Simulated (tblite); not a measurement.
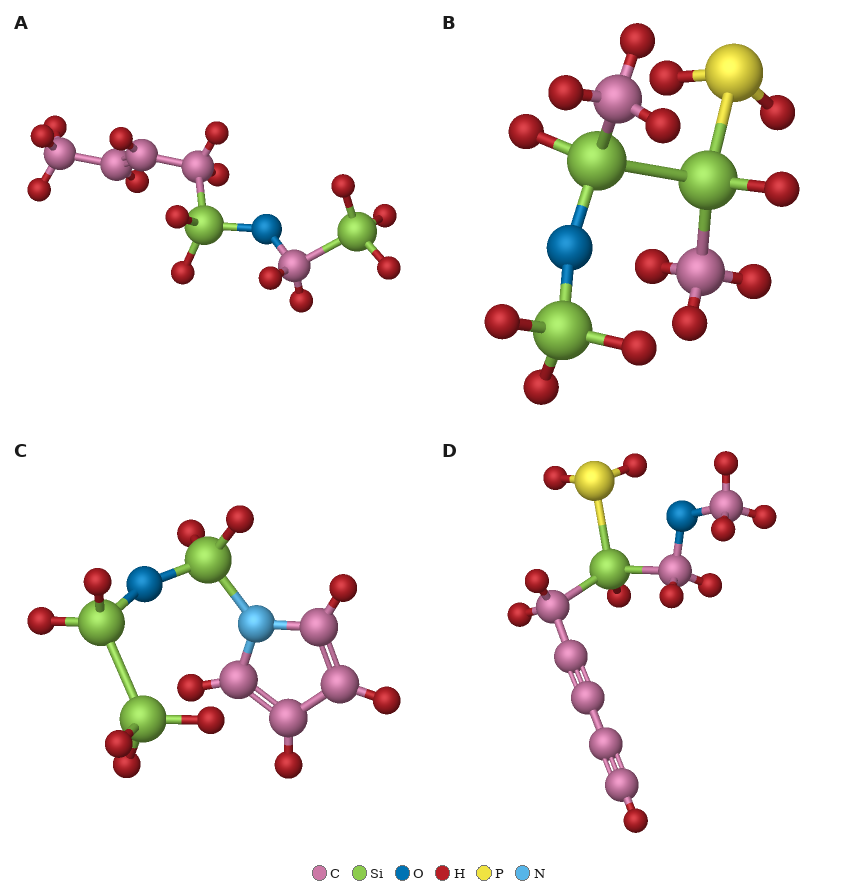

Figure made from data computed with tblite.

**Match each picture to its SMILES.**
(1) [SiH3][SiH2]O[SiH2]n1cccc1
(2) C/C=C/C[SiH2]OC[SiH3]
(3) C#CC#CC[Si@@H](P)COC
(4) C[Si@H](O[SiH3])[Si@@H](C)P

A is (2), B is (4), C is (1), D is (3).

Cost: 4 timed runs behind this (inputs of 20 to 22 atoms) took 2.2 to 4 s of wall time each, on one thread of Intel Xeon at 2.5 GHz. The hosts were shared with other jobs.
